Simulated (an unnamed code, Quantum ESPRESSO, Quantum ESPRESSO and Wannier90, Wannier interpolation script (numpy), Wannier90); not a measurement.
**1T MnS2 monolayer: anomalous Hall and Nernst conductivities from Wannier functions**

Aim: the intrinsic anomalous Hall and Nernst conductivities of 1T MnS2 monolayer, and how far they are converged.

Calculated with Quantum ESPRESSO and Wannier90; PBE with U = 4 eV on Mn, plane waves, spinors with spin–orbit coupling; Wannier interpolation.

**1. Set-up**

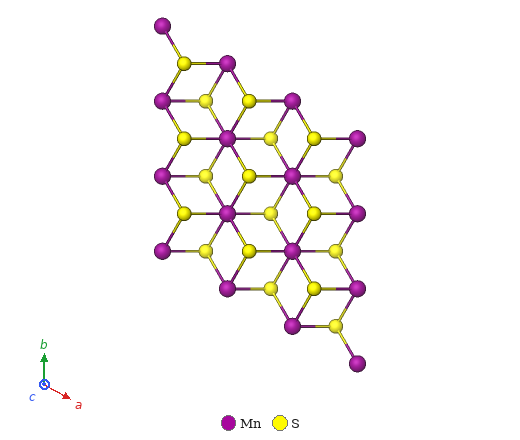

Start, viewed from above; manganese purple, sulfur yellow. 3×3×1 cells are drawn. Some periodic images of atoms are drawn too.

The cell holds 3 atoms: 1 Mn and 2 S. Cell: a = 3.348 Å, b = 3.348 Å, c = 15.820 Å, α = 90.0°, β = 90.0°, γ = 120.0°. own sheet built from covalent radii, 13 A of vacuum; start for a relaxation. Vacuum lies along c.

Structure file:

```cif
data_structure
_symmetry_space_group_name_H-M 'P 1'
_symmetry_Int_Tables_number 1
_cell_length_a 3.3477
_cell_length_b 3.3477
_cell_length_c 15.8200
_cell_angle_alpha 90.000
_cell_angle_beta 90.000
_cell_angle_gamma 120.000
_cell_volume 153.54
loop_
_atom_site_label
_atom_site_type_symbol
_atom_site_fract_x
_atom_site_fract_y
_atom_site_fract_z
_atom_site_occupancy
Mn1 Mn 0.00000 0.00000 0.50000 1
S2 S 0.33333 0.66667 0.58899 1
S3 S 0.66667 0.33333 0.41101 1
```

 

**2. Coarse relaxation**

The built sheet is only a guess, so atoms and in-plane cell are relaxed first, cheaply: no spin–orbit coupling and a coarse mesh. The height of the cell is held.

Input file input.yaml:

```yaml
crystal:
  lattice:
    - [3.34768, 0.0, 0.0]
    - [-1.67384, 2.899176, 0.0]
    - [0.0, 0.0, 15.82]
  atoms:
    - { symbol: Mn, position: [0.0, 0.0, 0.5], spin: 4.0 }
    - { symbol: S, position: [0.33333333, 0.66666667, 0.58899497] }
    - { symbol: S, position: [0.66666667, 0.33333333, 0.41100503] }
magnetization:
  spin_polarized: true
kpoints:
  mp_grid: { grid: [6, 6, 1] }
scf:
  occupations: { method: fermi_dirac, width: 0.05 }
  max_iter: 100
hamiltonian:
  xc: pbe
  hubbard: { sites: [{ species: Mn, l: d, u_eff: 4.0 }] }
relax:
  adjacent_minimum: "off"
  f_tol: 0.05
  max_steps: 40
  cell: { fix: [c, alpha, beta] }
```

The run is started by

```
> dft run input.yaml --threads 4 --pin off --max-ram 10240MiB --backend cpu --events-out ev --progress --plain --runs-dir out
```

Numbers of over 12 decimals in the logs are rounded to 6 here.

The program printed:

```text
Mn: projections on atomic orbitals take those of the free atom [Ne] 3s2 3p6 3d5 4s2, of charge +0.00 (hamiltonian.pseudopotentials.projection_atoms); the dataset's partial waves leave at most 9.0e-7 of an orbital's norm unspanned inside its sphere
[...]
F+E_penalty+E_count = -5702.38700776 eV   max|allowed force component| = 6.013e-4 eV/Å   (the final SCF, on the basis selected at the relaxed cell)
  cell:  # Å, volume = 167.6800 Å³
    - [3.498421, 0.0, 0]
    - [-1.749211, 3.029722, 0]
    - [0, 0, 15.82]
  atoms:
    - { symbol: Mn, position: [0, 0, 0.500000] }
    - { symbol: S, position: [0.333333, 0.666667, 0.582744] }
    - { symbol: S, position: [0.666667, 0.333333, 0.417256] }
[key lines of the parts left out:]
SCF converged after 9 iterations
Magnetization: 3.0000 μB (15.0000 up, 12.0000 down)
Free energy (F): -5702.387008 eV
Fermi energy:    -1.255759 eV
P = ⅓ Tr σ = 0.0079 GPa (0.079 kbar)
```

Wall time 6.4 s (4 threads of Arm Neoverse V1, shared host); peak memory 0.47 GiB; 21 s of CPU time.

Relaxation path:

| step | energy less that of the first step (eV) | largest force component (eV/Å) | pressure (GPa) | volume (Å³) |
| --- | --- | --- | --- | --- |
| 1 | 0.0000 | 0.2720 | 0.75 | 153.54 |
| 2 | -0.0878 | 0.0827 | 0.35 | 165.10 |
| 3 | -0.0909 | 0.0096 | 0.05 | 167.31 |
| 4 | -0.0910 | 0.0008 | 0.00 | 167.68 |
| 5* | -0.0919 | 0.0006 | 0.01 | 167.68 |

Relaxation steps marked * repeat the geometry before them on a plane-wave basis chosen anew for their cell, so energy and pressure can jump there.

Forces are held to the 12 operations that the run works with; a distortion that breaks them can't arise in this run.

| cell as run | before | after | change |
| --- | --- | --- | --- |
| a (Å) | 3.348 | 3.498 | +4.5 % |
| b (Å) | 3.348 | 3.498 | +4.5 % |

The atoms that moved most (Å, along periodic axes as changes of fractional coordinates times the final cell, across vacuum about the mean position):

| atom | dx | dy | dz | length |
| --- | --- | --- | --- | --- |
| S2 | 0.000 | 0.000 | -0.099 | 0.099 |
| S3 | 0.000 | 0.000 | 0.099 | 0.099 |

Final coordinates:

```xyz
3
Lattice="3.4984 0.0000 0.0000 -1.7492 3.0297 0.0000 0.0000 0.0000 15.8200" Properties=species:S:1:pos:R:3
Mn    0.0000    0.0000    7.9100
S     0.0000    2.0198    9.2190
S     1.7492    1.0099    6.6010
```

**3. Relaxation**

A finer mesh and a tighter force limit finish the relaxation; a new start also renews the basis for the changed cell.

input.yaml, the sections that differ from step 2:

```yaml
crystal:
  lattice:
    - [3.4984212861, 0.0, 0.0]
    - [-1.7492106431, 3.0297217069, 0.0]
    - [0.0, 0.0, 15.82]
  atoms:
    - { symbol: Mn, position: [0.0, 0.0, 0.5], spin: 4.0 }
    - { symbol: S, position: [0.3333333333, 0.6666666667, 0.5827437826] }
    - { symbol: S, position: [0.6666666667, 0.3333333333, 0.4172562174] }
kpoints:
  mp_grid: { grid: [8, 8, 1] }
relax:
  adjacent_minimum: "off"
  f_tol: 0.01
  max_steps: 60
  cell: { fix: [c, alpha, beta] }
# magnetization, scf, hamiltonian: as in step 2
```

The program printed:

```text
[...]
Crystal: 3 atoms, lattice volume = 167.680 Å³
Basis set: ecut = 420 eV, 3275 PW (Γ), exchange–correlation on 48×48×216 points (8 copies of the dense FFT grid, shifted against one another)
Bands: 20, of which v1, the nominal top of the filled ones, is band 14 counted from 1 (13 counted from 0)
Symmetry: 12 space group operations
[...]
Occupation matrices written to <dir>
--- Relaxed structure (2 steps of the walk, 2 accepted, 1 SCFs on fresh bases) ---
[...]
cell:  # Å, volume = 167.6014 Å³
    - [3.497601, 2.8860797850251083e-11, 0]
    - [-1.748800, 3.029011, 0]
    - [0, 0, 15.82]
  atoms:
    - { symbol: Mn, position: [0, 0, 0.500000] }
    - { symbol: S, position: [0.333333, 0.666667, 0.582912] }
    - { symbol: S, position: [0.666667, 0.333333, 0.417088] }
[key lines of the parts left out:]
SCF converged after 8 iterations
Magnetization: 3.0000 μB (15.0000 up, 12.0000 down)
Free energy (F): -5702.401821 eV
Fermi energy:    -1.335945 eV
P = ⅓ Tr σ = 0.0120 GPa (0.120 kbar)
```

Elapsed: 5.2 s, on 4 threads; peak memory 0.48 GiB; 19 s of CPU time.

Little changed from the start: no atom moved by 0.005 Å and no cell edge by 0.1 %.

The relaxations use PAW potentials, the runs below norm-conserving ones.

**4. Self-consistent run**

Anomalous and spin Hall currents need spin–orbit coupling here, so the states are spinors from the start. The run fixes the density and the energy scale for the windows of the Wannier step. With the coupling on, the direction of the moments lowers the symmetry and decides which components may be finite.

Starting order: parallel moments, majority spin along (0.00, 0.00, 1.00).

Input file scf.in:

```
&control
  calculation = 'scf', prefix = 'w', outdir = './tmp', pseudo_dir = './pseudo'
/
&system
  ibrav = 0, nat = 3, ntyp = 2
  ecutwfc = 98
  occupations = 'smearing', smearing = 'fd', degauss = 0.003675
  nbnd = 39
  noncolin = .true., lspinorb = .true.
  starting_magnetization(1) = 0.400, angle1(1) = 0.0000, angle2(1) = 0.0000
/
&electrons
  conv_thr = 1e-09, mixing_beta = 0.4, mixing_mode = 'TF', electron_maxstep = 100
/
CELL_PARAMETERS angstrom
 3.49760050 0.00000000 0.00000000
 -1.74880025 3.02901089 -0.00000000
 0.00000000 -0.00000000 15.82000000
ATOMIC_SPECIES
 Mn 1.0 Mn.upf
 S 1.0 S.upf
ATOMIC_POSITIONS crystal
 Mn 0.00000000 0.00000000 0.50000000
 S 0.33333333 0.66666667 0.58291238
 S 0.66666667 0.33333333 0.41708762
K_POINTS automatic
 7 7 1 0 0 0
HUBBARD ortho-atomic
 U Mn-3d 4.0
```

The run is started by

```
> OMP_NUM_THREADS=1 mpirun -n 4 pw.x -nk 4 -in scf.in > scf.out
```

The program printed:

```text
[excerpt: banner, timings and solver notes left out]
Program PWSCF v.7.5 starts
     bravais-lattice index     =            0
     lattice parameter (alat)  =       6.6095  a.u.
     unit-cell volume          =    1131.0300 (a.u.)^3
     number of atoms/cell      =            3
     number of atomic types    =            2
     number of electrons       =        27.00
     number of Kohn-Sham states=           39
     kinetic-energy cutoff     =      98.0000  Ry
     charge density cutoff     =     392.0000  Ry
     scf convergence threshold =      1.0E-09
     mixing beta               =       0.4000
     number of iterations used =            8  TF        mixing
     Exchange-correlation= PBE
                           (   1   4   3   4   0   0   0)
     Noncollinear calculation with spin-orbit
     Hubbard projectors: ortho-atomic
     Hubbard parameters of DFT+U (Dudarev formulation) in eV:
     U(Mn-3d) =  4.0000
     Internal variables: lda_plus_u =T, lda_plus_u_kind = 0
     Internal variables: orbital_resolved =F, hub_pot_fix =F, apply_U = F
     celldm(1)=   6.609507  celldm(2)=   0.000000  celldm(3)=   0.000000
     celldm(4)=   0.000000  celldm(5)=   0.000000  celldm(6)=   0.000000
     crystal axes: (cart. coord. in units of alat)
               a(1) = (   1.000000   0.000000   0.000000 )
               a(2) = (  -0.500000   0.866025  -0.000000 )
               a(3) = (   0.000000  -0.000000   4.523101 )
     reciprocal axes: (cart. coord. in units 2 pi/alat)
               b(1) = (  1.000000  0.577350  0.000000 )
               b(2) = ( -0.000000  1.154701  0.000000 )
               b(3) = ( -0.000000  0.000000  0.221087 )
     PseudoPot. # 1 for Mn read from file:
     ./pseudo/Mn.upf
     Pseudo is Norm-conserving + core correction, Zval = 15.0
     Generated using ONCVPSP code by D. R. Hamann
     PseudoPot. # 2 for S  read from file:
     ./pseudo/S.upf
     Pseudo is Norm-conserving + core correction, Zval =  6.0
     Generated using ONCVPSP code by D. R. Hamann
     atomic species   valence    mass     pseudopotential
     Mn               15.00     1.00000     Mn( 1.00)
     S                 6.00     1.00000     S ( 1.00)
     12 Sym. Ops., with inversion, found
   Cartesian axes
     site n.     atom                  positions (alat units)
         1        Mn     tau(   1) = (   0.0000000   0.0000000   2.2615505  )
[... cut ...]
    -3.3502  -2.7448  -2.5053  -0.9707  -0.5128   1.1850   1.3278   1.7461
     2.0832   2.1517   4.9474   5.1874   5.7851   5.9909   6.1622
          k = 0.1429 0.5774 0.0000 ( 18504 PWs)   bands (ev):
   -83.1983 -79.3107 -52.5539 -52.1546 -51.6355 -48.2703 -47.8486 -47.5169
   -13.6401 -13.4439 -13.2370 -13.2054  -7.6922  -6.8329  -6.6767  -6.3314
    -6.0253  -5.5159  -5.5053  -4.9907  -4.9660  -4.2454  -3.8019  -3.4505
    -3.3779  -3.3207  -3.0294  -0.7590  -0.5738   1.0843   1.3835   1.7555
     2.2161   2.2695   4.6945   5.1473   5.9160   5.9548   6.5760
          k = 0.2857 0.4949 0.0000 ( 18480 PWs)   bands (ev):
   -83.1982 -79.3107 -52.5542 -52.1546 -51.6359 -48.2707 -47.8485 -47.5174
   -13.6092 -13.3846 -13.2477 -13.1164  -7.3311  -7.1500  -6.6352  -5.9434
    -5.8886  -5.6534  -5.4600  -5.4180  -5.0495  -4.2644  -4.0245  -3.8044
    -3.5408  -3.2307  -3.1655  -1.1401  -0.6648   1.3306   1.4689   1.7658
     1.9699   2.0906   5.3940   5.8676   6.2312   6.2980   7.2224
     the Fermi energy is    -1.2788 ev
!    total energy              =    -261.92111627 Ry
     estimated scf accuracy    <          4.6E-10 Ry
     smearing contrib. (-TS)   =      -0.00022096 Ry
     internal energy E=F+TS    =    -261.92089530 Ry
     The total energy is F=E-TS. E is the sum of the following terms:
     one-electron contribution =    -865.11666450 Ry
     hartree contribution      =     433.36659518 Ry
     xc contribution           =     -49.23684431 Ry
     ewald contribution        =     218.94168752 Ry
     Hubbard energy            =       0.12433080 Ry
     total magnetization       =    -0.00    -0.00     3.00 Bohr mag/cell
     absolute magnetization    =     4.92 Bohr mag/cell
     convergence has been achieved in  23 iterations
     XML data file, charge density, pseudopotentials, collected wavefunctions
     Called by init_run:
     Called by electrons:
     Called by c_bands:
     Called by *egterg:
     Called by h_psi:
     General routines
     Parallel routines
     Hubbard U routines
=------------------------------------------------------------------------------=
   JOB DONE.
=------------------------------------------------------------------------------=
Note: The following floating-point exceptions are signalling: IEEE_UNDERFLOW_FLAG
Note: The following floating-point exceptions are signalling: IEEE_UNDERFLOW_FLAG
Note: The following floating-point exceptions are signalling: IEEE_UNDERFLOW_FLAG
Note: The following floating-point exceptions are signalling: IEEE_UNDERFLOW_FLAG
Note: The following floating-point exceptions are signalling: IEEE_UNDERFLOW_FLAG
Note: The following floating-point exceptions are signalling: IEEE_UNDERFLOW_FLAG
Note: The following floating-point exceptions are signalling: IEEE_UNDERFLOW_FLAG
```

Read from the output:

```yaml
fermi_energy: -1.279 eV
magnetization: 0, 0, 3 μB
absolute_magnetization: 4.92 μB
```

Spin moment in the sphere by atom:

| atom | x (μB) | y (μB) | z (μB) | size |
| --- | --- | --- | --- | --- |
| Mn1 | 0.00 | 0.00 | 3.68 | 3.68 |
| S2 | 0.00 | 0.00 | -0.35 | 0.35 |
| S3 | 0.00 | 0.00 | -0.35 | 0.35 |

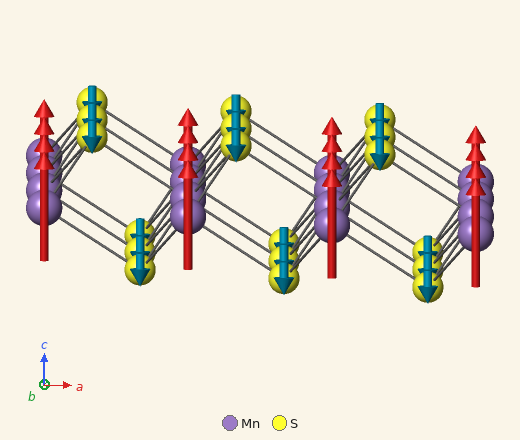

Spin moment in the sphere as arrows, the longest 3.68 μB. Each arrow also spans its atom, so small moments look longer than they are. The two directions have two colours. 3×3×1 cells are drawn. Some periodic images of atoms are drawn too.

The run ends ferromagnetic, in the typed pattern.

**5. Reference path**

A path that lies mostly off the mesh serves as the test of the interpolation.

Input file bands.in:

```
&control
  calculation = 'bands', prefix = 'w', outdir = './tmp', pseudo_dir = './pseudo', verbosity = 'low'
/
&system
  ibrav = 0, nat = 3, ntyp = 2
  ecutwfc = 98
  occupations = 'smearing', smearing = 'fd', degauss = 0.003675
  nbnd = 39
  noncolin = .true., lspinorb = .true.
  starting_magnetization(1) = 0.400, angle1(1) = 0.0000, angle2(1) = 0.0000
/
&electrons
  conv_thr = 1e-09, mixing_beta = 0.4, mixing_mode = 'TF', electron_maxstep = 100, diago_full_acc = .true.
/
CELL_PARAMETERS angstrom
 3.49760050 0.00000000 0.00000000
 -1.74880025 3.02901089 -0.00000000
 0.00000000 -0.00000000 15.82000000
ATOMIC_SPECIES
 Mn 1.0 Mn.upf
 S 1.0 S.upf
ATOMIC_POSITIONS crystal
 Mn 0.00000000 0.00000000 0.50000000
 S 0.33333333 0.66666667 0.58291238
 S 0.66666667 0.33333333 0.41708762
K_POINTS crystal_b
4
 0.00000000 0.00000000 0.00000000 10
 0.50000000 0.00000000 -0.00000000 10
 0.33333333 0.33333333 -0.00000000 10
 0.00000000 0.00000000 0.00000000 10
HUBBARD ortho-atomic
 U Mn-3d 4.0
```

The run is started by

```
> OMP_NUM_THREADS=1 mpirun -n 4 pw.x -nk 4 -in bands.in > bands.out
```

The program printed:

```text
[excerpt: banner, timings and solver notes left out]
[banner, memory and clock lines left out]
     bravais-lattice index     =            0
     lattice parameter (alat)  =       6.6095  a.u.
     unit-cell volume          =    1131.0300 (a.u.)^3
     number of atoms/cell      =            3
     number of atomic types    =            2
     number of electrons       =        27.00
     number of Kohn-Sham states=           39
     kinetic-energy cutoff     =      98.0000  Ry
     charge density cutoff     =     392.0000  Ry
     Exchange-correlation= PBE
[...]
     Hubbard U routines
Note: The following floating-point exceptions are signalling: IEEE_UNDERFLOW_FLAG
Note: The following floating-point exceptions are signalling: IEEE_UNDERFLOW_FLAG
Note: The following floating-point exceptions are signalling: IEEE_UNDERFLOW_FLAG
Note: The following floating-point exceptions are signalling: IEEE_UNDERFLOW_FLAG
Note: The following floating-point exceptions are signalling: IEEE_UNDERFLOW_FLAG
Note: The following floating-point exceptions are signalling: IEEE_UNDERFLOW_FLAG
Note: The following floating-point exceptions are signalling: IEEE_UNDERFLOW_FLAG
```

**6. Non-self-consistent run**

This interface needs every point of a uniform mesh, without symmetry, and many empty states for the outer window.

Input file nscf.in:

```
&control
  calculation = 'nscf', prefix = 'w', outdir = './tmp', pseudo_dir = './pseudo', verbosity = 'low'
/
&system
  ibrav = 0, nat = 3, ntyp = 2
  ecutwfc = 98
  occupations = 'smearing', smearing = 'fd', degauss = 0.003675
  nbnd = 102
  noncolin = .true., lspinorb = .true.
  starting_magnetization(1) = 0.400, angle1(1) = 0.0000, angle2(1) = 0.0000
  nosym = .true., noinv = .true.
/
&electrons
  conv_thr = 1e-09, mixing_beta = 0.4, mixing_mode = 'TF', electron_maxstep = 100, diago_full_acc = .true.
/
CELL_PARAMETERS angstrom
 3.49760050 0.00000000 0.00000000
 -1.74880025 3.02901089 -0.00000000
 0.00000000 -0.00000000 15.82000000
ATOMIC_SPECIES
 Mn 1.0 Mn.upf
 S 1.0 S.upf
ATOMIC_POSITIONS crystal
 Mn 0.00000000 0.00000000 0.50000000
 S 0.33333333 0.66666667 0.58291238
 S 0.66666667 0.33333333 0.41708762
K_POINTS crystal
25
 0.0000000000 0.0000000000 0.0000000000 0.04000000
 0.0000000000 0.2000000000 0.0000000000 0.04000000
 0.0000000000 0.4000000000 0.0000000000 0.04000000
 ... (the rest of the uniform mesh)
HUBBARD ortho-atomic
 U Mn-3d 4.0
```

The run is started by

```
> OMP_NUM_THREADS=1 mpirun -n 4 pw.x -nk 4 -in nscf.in > nscf.out
```

The program printed:

```text
[excerpt: banner, timings and solver notes left out]
[banner, memory and clock lines left out]
     bravais-lattice index     =            0
     lattice parameter (alat)  =       6.6095  a.u.
     unit-cell volume          =    1131.0300 (a.u.)^3
     number of atoms/cell      =            3
     number of atomic types    =            2
     number of electrons       =        27.00
     number of Kohn-Sham states=          102
     kinetic-energy cutoff     =      98.0000  Ry
     charge density cutoff     =     392.0000  Ry
[...]
Hubbard U routines
Note: The following floating-point exceptions are signalling: IEEE_UNDERFLOW_FLAG
Note: The following floating-point exceptions are signalling: IEEE_UNDERFLOW_FLAG
Note: The following floating-point exceptions are signalling: IEEE_UNDERFLOW_FLAG
Note: The following floating-point exceptions are signalling: IEEE_UNDERFLOW_FLAG
Note: The following floating-point exceptions are signalling: IEEE_UNDERFLOW_FLAG
Note: The following floating-point exceptions are signalling: IEEE_UNDERFLOW_FLAG
Note: The following floating-point exceptions are signalling: IEEE_UNDERFLOW_FLAG
[key lines of the parts left out:]
the Fermi energy is    -1.3370 ev
```

**7. The interface to Wannier90**

Overlaps between neighbouring points give spreads and the position operator; the spin matrices serve the spin current.

Input file pw2wan.in:

```
&inputpp
  outdir = './tmp', prefix = 'w', seedname = 'w'
  write_mmn = .true., write_amn = .true., write_spn = .true., spn_formatted = .true.
/
```

The run is started by

```
> OMP_NUM_THREADS=1 mpirun -n 4 pw2wannier90.x -in pw2wan.in > pw2wannier90.out
```

The program printed:

```text
[excerpt: banner, timings and solver notes left out]
[banner, memory and clock lines left out]
     Reading nscf_save data
     ./tmp/w.save/
     IMPORTANT: XC functional enforced from input :
     Exchange-correlation= PBE
                           (   1   4   3   4   0   0   0)
     Any further DFT definition will be discarded
     Please, verify this is what you really want
     Reading collected, re-writing distributed wavefunctions
      Spin CASE ( non-collinear )
  Wannier mode is: standalone
  -----------------
  *** Reading nnkp
  -----------------
[...]
0.000000    0.000000    2.261550  2  1  1    1.000000
[... cut ...]
  *** Compute  A projections
  Number of local k points =       25
  AMN calculated
  ---------------
  *** Compute  M
  ---------------
  Number of local k points =       25
  MMN calculated
  ------------------
  *** Compute  Spin
  ------------------
  Number of local k points =       25
  SPIN calculated
  *** Orbital terms are not computed
  *** SHC terms are not computed
  ----------------
  *** Write bands
  ----------------
  *** Plot info is not printed
  *** Parity info is not printed
  ------------
  *** Stop pp
  ------------
     Internal routines:
     Internal routines:
```

(Part 1 of 3 ends here.)

[Logs and program files are shortened in this print: banners, set-up blocks, solver, clock and traceback lines can be left out without a mark of their own.]

[Logs are printed without paths, hosts, clocks, repeated set-up lines and the standing remarks that a program may print on its own settings, such as how far it seeks lower states.]

[Hosts, paths, dates, database ids (printed as entryN), source tags and the programs' standing remarks are cut or masked in the printed files.]

[Where a cell is said to come from a database of computed structures, the database is the Materials Project.]

[Lattice constants of own cells that a recipe calls measured were typed without a cited source.]
